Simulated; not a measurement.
## Dielectric response of BaF2 (111) films

Aim: the electronic and static ε of fluorite BaF2 (111) from films of several thicknesses in a field.

Calculated with an electronic-structure code; plane-wave DFT, PBE, built-in PAW (set soft_1); PAW set soft_1, in the first sound run; inputs show where later runs differ.

### 1. Set-up

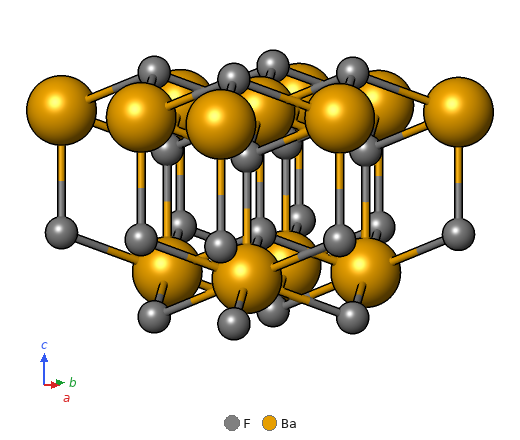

The cell as given, from the side, with the c axis up (fluorine grey, barium orange). 2×2×1 cells are drawn. Some periodic images of atoms are drawn too.

The cell holds 6 atoms: 4 F and 2 Ba. Its edges and angles: a = 4.384 Å, b = 4.384 Å, c = 23.369 Å, α = 90.0°, β = 90.0°, γ = 120.0°. It derives from BaF2 (fluorite BaF2). Vacuum lies along c.

### 2. Relaxing the slab, 6 atoms, units 2

The structure is relaxed first, because levels and dipoles at a surface follow the positions of the outer atoms.

input.yaml reads:

```yaml
crystal:
  lattice:
    - [4.38406204, 0.0, 0.0]
    - [-2.19203102, 3.7967091, 0.0]
    - [0.0, 0.0, 23.3693575035]
  atoms:
    - { symbol: F, position: [0.66666667, 0.33333333, 0.3851197021] }
    - { symbol: Ba, position: [0.33333333, 0.66666667, 0.4234131347] }
    - { symbol: F, position: [0.0, 0.0, 0.4617065674] }
    - { symbol: F, position: [0.33333333, 0.66666667, 0.5382934326] }
    - { symbol: Ba, position: [0.0, 0.0, 0.5765868653] }
    - { symbol: F, position: [0.66666667, 0.33333333, 0.6148802979] }
kpoints:
  mp_grid: { grid: [6, 6, 1] }
hamiltonian:
  xc: pbe
  pseudopotentials: { kind: paw, paw: { folder: soft_1 } }
scf:
  occupations: { method: fixed }
  convergence: { dr2_threshold: 1.0e-09 }
efield:
  axis: 3
  dipole_correction: true
  ramp_position: 0.97
  ramp_width: 0.06
relax:
  f_tol: 0.003
  max_steps: 100
output:
  eigenvalues: true
  write_potential: true
  write_density: true
  volumetric_format: npy
```

Started as:

```bash
$ dft run input.yaml --threads 4 --pin off --max-ram 8192MiB --backend cpu --events-out ev --progress --plain --runs-dir out
```

Numbers of over 12 decimals in the logs are rounded to 6 here.

The program printed:

```text
Engine: dft, aarch64-unknown-linux-gnu
Pseudopotentials: kind: paw
Pseudopotential: F, paw, valence charge 7, recommended cutoff 420 eV (normal), soft_1/F.paw
Pseudopotential: Ba, paw, valence charge 10, recommended cutoff 420 eV (normal), soft_1/Ba.paw
Functional definition: PBE
  parameter kappa = 0.804
  parameter beta = 0.066725
  exchange = pbe_x(kappa = kappa, mu = beta*pi^2/3)
  correlation = pbe_c(beta = beta)
Crystal: 6 atoms, lattice volume = 388.983 Å³
Basis set: ecut = 420 eV, 7693 PW (Γ), exchange–correlation on 60×60×320 points (8 copies of the dense FFT grid, shifted against one another)
Bands: 30, of which v1, the nominal top of the filled ones, is band 24 counted from 1 (23 counted from 0)
Symmetry: 6 space group operations
k-points: 7 of 36 (time reversal used)
Non-local potential: F, projectors of the file, l = 0: 2, l = 1: 2, l = 2: 1
Non-local potential: Ba, projectors of the file, l = 0: 3, l = 1: 2, l = 2: 2, l = 3: 2
PAW form: soft (Blöchl's): semilocal exchange-correlation on the pseudo side does not see the compensation charge
PAW one-centre angular grid: F, 110 points (default); XC on 64 Gauss nodes
PAW one-centre angular grid: Ba, 194 points (default); XC on 64 Gauss nodes
Initial density: superposition of atomic densities (neutral atoms: chi_scale 0, normalization atom)
Initial wavefunctions: pseudopotential atomic-orbital guess
Functional: x = pbe(κ = 0.804, μ = 0.219515), c = pbe(β = 0.066725)
SCF iter   1: F=—  HF=-15148.891180 eV  |F-HF|=—  |Δ(HF+E_count)|=         —  Δρ=5.72e-2  dr2=1.39e1  ethr=3.10e-3  p=0.000 e·Å  D=1.09e-14 V/Å  ΔV_dip=-0.00 eV  dr2_dipole=3.90e-10  V_vac-E_F(+/−)=13.57/13.57 eV  ⟨swp⟩=5.4  Hψ=902  notcnv=0  defer=24
efield: sawtooth ramp at fractional position 0.9700 (set: `efield.ramp_position`, or a place that a band, a saddle search or an elastic batch's reference lends), width 0.0600; the density the first Hamiltonian is built on has a dipole p = 0.000 e·Å; the dipole correction subtracts the counter field D = 1.09e-14 V/Å, which shifts the + side's vacuum level by -0.00 eV against the − side's; the planar-averaged density in the ramp window peaks in size at 2.1e-7 e/Å³
preconditioner: auto → Resta (q_TF=auto, 1.925 Å⁻¹)  ε∞=1.7  [insulator: Δε(μ)=8.789 eV  Ē_g=13.219 eV  n_scr=56 (ndim 8)  ℏωp=11.3 eV  f_vac=0.607  ε∞_Penn≈1.7  vacuum switching on, ρ_ref=1.3e-2 e/Å³]
SCF iter   2: F=—  HF=-15145.063159 eV  |F-HF|=—  |Δ(HF+E_count)|=    3.83e0  Δρ=3.53e-2  dr2=2.14e0  ethr=3.10e-3  p=0.000 e·Å  D=9.55e-6 V/Å  ΔV_dip=-0.00 eV  dr2_dipole=1.36e-10  V_vac-E_F(+/−)=8.62/8.62 eV  ⟨swp⟩=3.7  Hψ=567  notcnv=0  defer=27  κ⁻¹=1.0e0(r=1)
SCF iter   3: F=—  HF=-15144.607713 eV  |F-HF|=—  |Δ(HF+E_count)|=   4.55e-1  Δρ=7.66e-3  dr2=3.66e-1  ethr=3.10e-3  p=0.000 e·Å  D=5.49e-6 V/Å  ΔV_dip=-0.00 eV  dr2_dipole=1.30e-10  V_vac-E_F(+/−)=8.85/8.85 eV  ⟨swp⟩=2.0  Hψ=428  notcnv=0  defer=20
density mixer auto → msr1: gapped (density of states about μ 0.00 of a free-electron gas's, 56 screened modes)
SCF iter   4: F=—  HF=-15144.586350 eV  |F-HF|=—  |Δ(HF+E_count)|=   2.14e-2  Δρ=2.68e-3  dr2=2.30e-2  ethr=7.63e-4  p=-0.000 e·Å  D=-2.01e-6 V/Å  ΔV_dip=0.00 eV  dr2_dipole=4.18e-11  V_vac-E_F(+/−)=7.36/7.36 eV  ⟨swp⟩=2.9  Hψ=388  notcnv=0  defer=27
SCF iter   5: F=—  HF=-15144.583720 eV  |F-HF|=—  |Δ(HF+E_count)|=   2.63e-3  Δρ=9.25e-4  dr2=2.22e-3  ethr=4.79e-5  p=-0.000 e·Å  D=-2.48e-7 V/Å  ΔV_dip=0.00 eV  dr2_dipole=2.55e-13  V_vac-E_F(+/−)=7.51/7.51 eV  ⟨swp⟩=3.0  Hψ=368  notcnv=0  defer=27
SCF iter   6: F=—  HF=-15144.584505 eV  |F-HF|=—  |Δ(HF+E_count)|=   7.85e-4  Δρ=4.52e-4  dr2=5.52e-4  ethr=4.62e-6  p=0.000 e·Å  D=1.20e-7 V/Å  ΔV_dip=-0.00 eV  dr2_dipole=1.28e-13  V_vac-E_F(+/−)=7.54/7.54 eV  ⟨swp⟩=3.6  Hψ=364  notcnv=0  defer=27
SCF iter   7: F=—  HF=-15144.584564 eV  |F-HF|=—  |Δ(HF+E_count)|=   5.89e-5  Δρ=6.32e-5  dr2=1.74e-5  ethr=1.15e-6  p=-0.000 e·Å  D=-1.26e-7 V/Å  ΔV_dip=0.00 eV  dr2_dipole=9.49e-15  V_vac-E_F(+/−)=7.51/7.51 eV  ⟨swp⟩=2.3  Hψ=352  notcnv=0  defer=27
SCF iter   8: F=—  HF=-15144.584567 eV  |F-HF|=—  |Δ(HF+E_count)|=   3.47e-6  Δρ=1.79e-5  dr2=1.17e-6  ethr=3.63e-8  p=-0.000 e·Å  D=-5.29e-8 V/Å  ΔV_dip=0.00 eV  dr2_dipole=1.97e-14  V_vac-E_F(+/−)=7.52/7.52 eV  ⟨swp⟩=2.0  Hψ=340  notcnv=0  defer=27
SCF iter   9: F=—  HF=-15144.584698 eV  |F-HF|=—  |Δ(HF+E_count)|=   1.31e-4  Δρ=2.27e-6  dr2=1.84e-8  ethr=2.43e-9  p=-0.000 e·Å  D=-1.14e-7 V/Å  ΔV_dip=0.00 eV  dr2_dipole=1.92e-13  V_vac-E_F(+/−)=7.52/7.52 eV  ⟨swp⟩=2.0  Hψ=294  notcnv=0  defer=22
SCF iter  10: F=—  HF=-15144.584698 eV  |F-HF|=—  |Δ(HF+E_count)|=   1.62e-8  Δρ=1.76e-6  dr2=7.64e-9  ethr=3.82e-11  p=0.000 e·Å  D=7.74e-8 V/Å  ΔV_dip=-0.00 eV  dr2_dipole=8.16e-13  V_vac-E_F(+/−)=7.52/7.52 eV  ⟨swp⟩=2.0  Hψ=354  notcnv=0  defer=22
SCF iter  11: F=-15144.584698 eV  HF=-15144.584698 eV  |F-HF|=6.91e-11  |Δ(HF+E_count)|=   1.34e-9  Δρ=1.49e-7  dr2=5.11e-11  ethr=2.08e-12  p=-0.000 e·Å  D=-7.06e-8 V/Å  ΔV_dip=0.00 eV  dr2_dipole=3.80e-14  V_vac-E_F(+/−)=7.52/7.52 eV  ⟨swp⟩=20.3  Hψ=1915  notcnv=0
SCF 1 converged in 11 iterations: F = -15144.584698 eV  dr2 = 5.11e-11
  greatest PAW one-centre occupation: 0.955 electrons in one spin orbital (limit 2), on the Ba atom at site 1 (counted from 0), in its partial waves of l = 0
relax step   1: F+E_penalty+E_count = -15144.58469804 eV  Δ(F+E_penalty+E_count) = +0.000e0 eV  max|allowed force component| = 2.324e-1 eV/Å  Δτ_max = 0.0000 Å  (11 SCF iters, accepted)
Initial density: handed on by an earlier stage of this run
Initial wavefunctions: those handed on with the density
iter 1 solved again at ethr=1.10e-3 eV; its pass at ethr=3.10e-3 eV (dr2=5.29e-1 eV) is discarded
SCF iter   1: F=—  HF=-15144.585376 eV  |F-HF|=—  |Δ(HF+E_count)|=         —  Δρ=6.43e-3  dr2=5.27e-1  ethr=1.10e-3  p=-0.000 e·Å  D=-7.06e-8 V/Å  ΔV_dip=0.00 eV  dr2_dipole=5.23e-13  V_vac-E_F(+/−)=7.57/7.57 eV  ⟨swp⟩=1.0  Hψ=836  notcnv=0  defer=23
efield: sawtooth ramp at fractional position 0.9700 (set: `efield.ramp_position`, or a place that a band, a saddle search or an elastic batch's reference lends), width 0.0600; the density the first Hamiltonian is built on has a dipole p = -0.000 e·Å; the dipole correction subtracts the counter field D = -7.06e-8 V/Å, which shifts the + side's vacuum level by +0.00 eV against the − side's; the planar-averaged density in the ramp window peaks in size at 2.0e-7 e/Å³
[...]
SCF iter   6: F=—  HF=-15144.601751 eV  |F-HF|=—  |Δ(HF+E_count)|=   2.13e-5  Δρ=3.15e-5  dr2=1.53e-6  ethr=1.13e-7  p=-0.000 e·Å  D=-2.96e-8 V/Å  ΔV_dip=0.00 eV  dr2_dipole=3.23e-14  V_vac-E_F(+/−)=7.27/7.27 eV  ⟨swp⟩=2.4  Hψ=315  notcnv=0  defer=27  κ⁻¹=1.2e-5(r=5)
SCF iter   7: F=—  HF=-15144.601888 eV  |F-HF|=—  |Δ(HF+E_count)|=   1.38e-4  Δρ=1.20e-5  dr2=3.25e-7  ethr=3.18e-9  p=-0.000 e·Å  D=-9.42e-8 V/Å  ΔV_dip=0.00 eV  dr2_dipole=3.04e-14  V_vac-E_F(+/−)=7.27/7.27 eV  ⟨swp⟩=2.3  Hψ=329  notcnv=0  defer=23  κ⁻¹=8.3e-6(r=6)
SCF iter   8: F=—  HF=-15144.601889 eV  |F-HF|=—  |Δ(HF+E_count)|=   1.13e-7  Δρ=2.96e-6  dr2=2.36e-8  ethr=6.78e-10  p=-0.000 e·Å  D=-6.19e-8 V/Å  ΔV_dip=0.00 eV  dr2_dipole=2.04e-19  V_vac-E_F(+/−)=7.27/7.27 eV  ⟨swp⟩=2.0  Hψ=286  notcnv=0  defer=23  κ⁻¹=6.1e-8(r=7)
SCF iter   9: F=—  HF=-15144.601889 eV  |F-HF|=—  |Δ(HF+E_count)|=   1.00e-8  Δρ=1.36e-6  dr2=4.27e-9  ethr=4.91e-11  p=-0.000 e·Å  D=-6.50e-8 V/Å  ΔV_dip=0.00 eV  dr2_dipole=3.98e-15  V_vac-E_F(+/−)=7.27/7.27 eV  ⟨swp⟩=2.0  Hψ=342  notcnv=0  defer=23  κ⁻¹=1.3e-8(r=8)
SCF iter  10: F=-15144.601889 eV  HF=-15144.601889 eV  |F-HF|=9.64e-11  |Δ(HF+E_count)|=  1.71e-10  Δρ=1.20e-7  dr2=1.96e-11  ethr=2.08e-12  p=-0.000 e·Å  D=-3.76e-8 V/Å  ΔV_dip=0.00 eV  dr2_dipole=4.01e-14  V_vac-E_F(+/−)=7.27/7.27 eV  ⟨swp⟩=15.9  Hψ=1493  notcnv=0
SCF 3 converged in 10 iterations: F = -15144.601889 eV  dr2 = 1.96e-11
relax step   3: F+E_penalty+E_count = -15144.60188855 eV  Δ(F+E_penalty+E_count) = -1.719e-2 eV  max|allowed force component| = 5.817e-2 eV/Å  Δτ_max = 0.0613 Å  (10 SCF iters, accepted)
[...]
relax step   4: F+E_penalty+E_count = -15144.60284239 eV  Δ(F+E_penalty+E_count) = -9.538e-4 eV  max|allowed force component| = 1.858e-2 eV/Å  Δτ_max = 0.0085 Å  (6 SCF iters, accepted)
SCF iter   1: F=—  HF=-15144.602867 eV  |F-HF|=—  |Δ(HF+E_count)|=         —  Δρ=1.45e-4  dr2=1.32e-4  ethr=3.12e-6  p=-0.000 e·Å  D=-4.78e-8 V/Å  ΔV_dip=0.00 eV  dr2_dipole=7.69e-15  V_vac-E_F(+/−)=7.30/7.30 eV  ⟨swp⟩=3.0  Hψ=432  notcnv=0  defer=27
efield: sawtooth ramp at fractional position 0.9700 (set: `efield.ramp_position`, or a place that a band, a saddle search or an elastic batch's reference lends), width 0.0600; the density the first Hamiltonian is built on has a dipole p = -0.000 e·Å; the dipole correction subtracts the counter field D = -4.78e-8 V/Å, which shifts the + side's vacuum level by +0.00 eV against the − side's; the planar-averaged density in the ramp window peaks in size at 2.3e-7 e/Å³
preconditioner: auto → Resta (q_TF=auto, 1.925 Å⁻¹)  ε∞=1.8  [insulator: Δε(μ)=6.150 eV  Ē_g=14.083 eV  n_scr=56 (ndim 8)  ℏωp=12.5 eV  f_vac=0.678  ε∞_Penn≈1.8  vacuum switching on, ρ_ref=1.4e-2 e/Å³]
SCF iter   2: F=—  HF=-15144.602821 eV  |F-HF|=—  |Δ(HF+E_count)|=   4.61e-5  Δρ=6.14e-5  dr2=2.37e-5  ethr=2.75e-7  p=-0.000 e·Å  D=-1.95e-8 V/Å  ΔV_dip=0.00 eV  dr2_dipole=3.28e-14  V_vac-E_F(+/−)=7.30/7.30 eV  ⟨swp⟩=2.0  Hψ=319  notcnv=0  defer=27  κ⁻¹=1.0e0(r=1)
density mixer auto → broyden: gapped, where msr1 would fit the directions that read negative (density of states about μ 0.00 of a free-electron gas's, 56 screened modes)
SCF iter   3: F=—  HF=-15144.602817 eV  |F-HF|=—  |Δ(HF+E_count)|=   3.56e-6  Δρ=2.09e-5  dr2=9.84e-7  ethr=4.93e-8  p=0.000 e·Å  D=6.69e-8 V/Å  ΔV_dip=-0.00 eV  dr2_dipole=1.81e-14  V_vac-E_F(+/−)=7.31/7.31 eV  ⟨swp⟩=2.1  Hψ=335  notcnv=0  defer=10  κ⁻¹=3.6e-2(r=2)
SCF iter   4: F=—  HF=-15144.602948 eV  |F-HF|=—  |Δ(HF+E_count)|=   1.30e-4  Δρ=9.71e-6  dr2=2.03e-7  ethr=2.05e-9  p=0.000 e·Å  D=2.60e-8 V/Å  ΔV_dip=-0.00 eV  dr2_dipole=1.28e-14  V_vac-E_F(+/−)=7.31/7.31 eV  ⟨swp⟩=2.0  Hψ=309  notcnv=0  defer=8  κ⁻¹=1.0e-2(r=3)
SCF iter   5: F=—  HF=-15144.602948 eV  |F-HF|=—  |Δ(HF+E_count)|=   1.87e-8  Δρ=2.55e-6  dr2=1.63e-8  ethr=4.23e-10  p=-0.000 e·Å  D=-1.55e-8 V/Å  ΔV_dip=0.00 eV  dr2_dipole=2.05e-15  V_vac-E_F(+/−)=7.31/7.31 eV  ⟨swp⟩=2.4  Hψ=328  notcnv=0  defer=8  κ⁻¹=7.2e-4(r=4)
SCF iter   6: F=-15144.602948 eV  HF=-15144.602948 eV  |F-HF|=5.78e-10  |Δ(HF+E_count)|=   7.63e-9  Δρ=6.95e-7  dr2=5.98e-10  ethr=2.08e-12  p=-0.000 e·Å  D=-2.81e-9 V/Å  ΔV_dip=0.00 eV  dr2_dipole=5.92e-14  V_vac-E_F(+/−)=7.31/7.31 eV  ⟨swp⟩=10.9  Hψ=1452  notcnv=0
SCF 5 converged in 6 iterations: F = -15144.602948 eV  dr2 = 5.98e-10
relax step   5: F+E_penalty+E_count = -15144.60294763 eV  Δ(F+E_penalty+E_count) = -1.052e-4 eV  max|allowed force component| = 3.573e-4 eV/Å  Δτ_max = 0.0043 Å  (6 SCF iters, accepted)
WARN: The output density's exchange-correlation potential varies sharply where the density is thin. Do not read a vacuum level from v_tot or v_xc, or from such a field of the output density. On a cell that repeats whose density bears no net charge and no dipole along the vacuum's axis use v_es (v_loc + v_h of the components); under efield.dipole_correction with no amplitude use v_es + v_field, which holds any externa [...]
SCF converged after 6 iterations
Stability not checked: this state was not tested for a lower state beside it, because the mixer in use, unlike msr1, does not test its closes by its own steps (another_mixer; see scf.mixing.algorithm and scf.lower_state_search)
Free energy (F): -15144.602948 eV
Harris-Foulkes:  -15144.602948 eV  (|F-HF|=5.78e-10)
Internal energy: -15144.602948 eV  (E = F + TS)
E sigma→0 (E₀):  -15144.602948 eV
Fermi energy:    -4.047951 eV
Dipole field:    D = 0.000000 V/Å  (p = 0.000000 e·Å, saw-weighted, corrected)
Work function:   Φ+ = 7.3083 eV   Φ− = 7.3083 eV
Levels:          The Fermi level and band energies are counted from a zero that moves with the ramp; work functions are not
--- Per-component energies (eV) ---
  E_band       = -552.141040
  E_kinetic    = 1110.186492
  E_local      = -27995.612970  (includes V_loc(G=0)·N_el)
  E_nonlocal   = 534.135537
  E_hartree    = 13414.042203
  E_xc         = -707.408660
  E_vxc        = -654.843619  (∫ρ·V_xc dr)
  E_paw        = -11209.502044  (= ΣΔE_a)
  E_vpaw       = -374.094287  (= ΣTr[D̂ρ^β])
  E_aug_tail   = 0.002782  (compensation charges beyond the density's cutoff)
  E_efield     = 0.000000  (sawtooth field / dipole correction)
  E_vefield    = 0.000000  (∫n·V_field dr)
  E_ewald      = 9709.553712
  E_smearing   = -0.000000  (= −TS)
  E_closure    = -0.000000  (closes the sum)
  Σ components = -15144.602948   (vs F -15144.602948, Δ=0.00e0)
--- Forces (eV/Å), atoms counted from 1 ---
  atom   1  F      0.00000000     0.00000000     0.00035733
  atom   2  Ba    -0.00000000    -0.00000000    -0.00034860
  atom   3  F     -0.00000000    -0.00000000     0.00006647
  atom   4  F      0.00000000     0.00000000    -0.00006645
  atom   5  Ba     0.00000000     0.00000000     0.00034843
  atom   6  F     -0.00000000    -0.00000000    -0.00035694
  max |Σ_I F_I| component: 2.40e-7 eV/Å
--- Band table (eV; the first three rows and the last of 7) ---
  k-point 0: bands = [... 20 lower, -4.1475, -4.1475, -4.1276, -4.1276, 2.0982, 2.4271, 3.3344, 3.9840, ... 2 higher]
  k-point 1: bands = [... 20 lower, -4.2016, -4.1420, -4.1026, -4.0781, 2.4540, 2.6873, 3.6420, 3.9832, ... 2 higher]
  k-point 2: bands = [... 20 lower, -4.2334, -4.1374, -4.1323, -4.0804, 3.2184, 3.2930, 3.6572, 4.3329, ... 2 higher]
  k-point 6: bands = [... 20 lower, -4.2299, -4.1673, -4.1673, -4.1640, 3.6870, 3.8708, 3.8708, 4.4414, ... 2 higher]
--- Relaxed structure (5 steps of the walk, 4 accepted, 0 SCFs on fresh bases) ---
  F+E_penalty+E_count = -15144.60294763 eV   max|allowed force component| = 3.573e-4 eV/Å
  atoms:
    - { symbol: F, position: [0.666667, 0.333333, 0.387504] }
    - { symbol: Ba, position: [0.333333, 0.666667, 0.423248] }
    - { symbol: F, position: [0, 0, 0.463872] }
    - { symbol: F, position: [0.333333, 0.666667, 0.536128] }
    - { symbol: Ba, position: [0, 0, 0.576752] }
    - { symbol: F, position: [0.666667, 0.333333, 0.612496] }
```

The job ended after 12 s (4 threads of Arm Neoverse V1, shared host; peak memory 0.66 GiB; 47 s of CPU time).

Relaxation path:

| step | energy less that of the first step (eV) | largest force component (eV/Å) |
| --- | --- | --- |
| 1 | 0.0000 | 0.2324 |
| 2 | 0.2075 | 1.2474 |
| 3 | -0.0172 | 0.0582 |
| 4 | -0.0181 | 0.0186 |
| 5 | -0.0182 | 0.0004 |

Relaxation step 2 was tried and not accepted.

The run keeps the 6 symmetry operations that it works with, so distortions that break them were not tested.

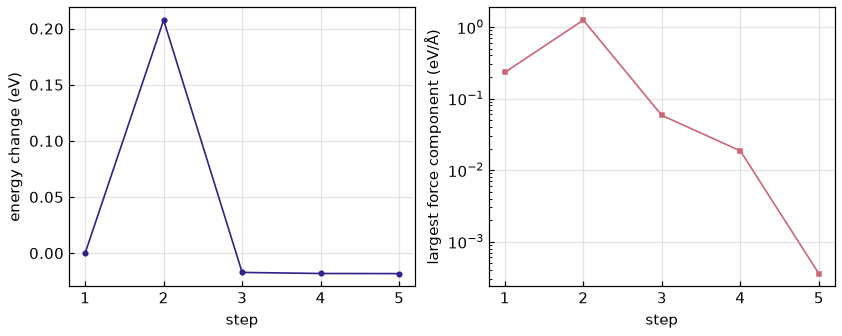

Energy and largest force along the relaxation.

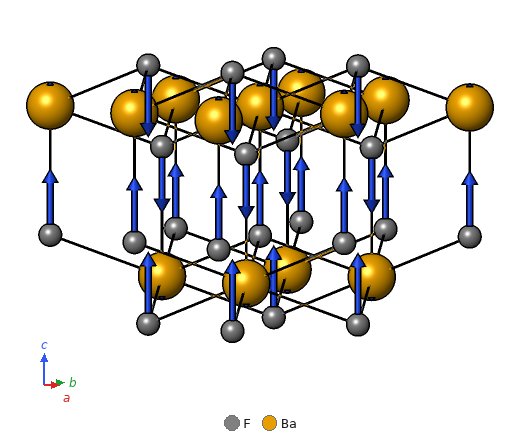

Displacements in the relaxation, exaggerated; the longest in the cell stands for 0.06 Å. 2×2×1 cells are drawn. Some periodic images of atoms are drawn too.

The atoms that moved most (Å):

```csv
atom,dx,dy,dz,length
F1,0.000,0.000,0.056,0.056
F6,0.000,0.000,-0.056,0.056
F4,0.000,0.000,-0.051,0.051
F3,0.000,0.000,0.051,0.051
```

Final coordinates:

```xyz
6
Lattice="4.3841 0.0000 0.0000 -2.1920 3.7967 0.0000 0.0000 0.0000 23.3694" Properties=species:S:1:pos:R:3
F     2.1920    1.2656    9.0557
Ba    0.0000    2.5311    9.8910
F     0.0000    0.0000   10.8404
F     0.0000    2.5311   12.5290
Ba    0.0000    0.0000   13.4783
F     2.1920    1.2656   14.3136
```

Numbers from this step:

```yaml
gap_on_the_k_mesh: 6.146 eV
dipole_along_the_normal: 4.98e-7 e·Å
ionisation_energy_upper_face: 7.308 eV
electron_affinity_upper_face: 1.162 eV
```

Running mean over 3.58 Å of the planar mean; the ramp of the sawtooth is left out. Electron's electrostatic potential energy less the highest filled level against z:

| z (Å) | electron's electrostatic potential energy less the highest filled level (eV) |
| --- | --- |
| 4 | 7.31 |
| 6 | 7.29 |
| 8 | 4.02 |
| 10 | 0.119 |
| 12 | 0.133 |
| 14 | 0.385 |
| 16 | 6.04 |
| 18 | 7.31 |
| 20 | 7.31 |

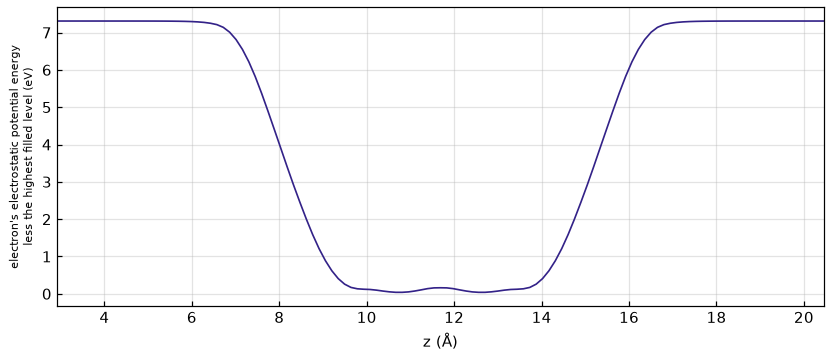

Electron's electrostatic potential energy less the highest filled level, plotted against z.

The relaxation took 5 steps and lowered the energy by 0.018 eV; the largest force on the free atoms ends at 3.6e-4 eV/Å.

The gap is 6.15 eV, with the valence edge 7.31 eV and the conduction edge 1.16 eV under the upper vacuum level.

(Continued in part 2 of 5.)

[Logs are printed without paths, hosts, clocks, repeated set-up lines and the standing remarks that a program may print on its own settings, such as how far it seeks lower states.]

[Hosts, paths, dates, database ids (printed as entryN), source tags and the programs' standing remarks are cut or masked in the printed files.]

[Maps of the electrostatic potential energy from the program leave out the sawtooth potential of an applied field or a dipole correction, so their vacuum need not be flat; planar profiles and work functions include it.]
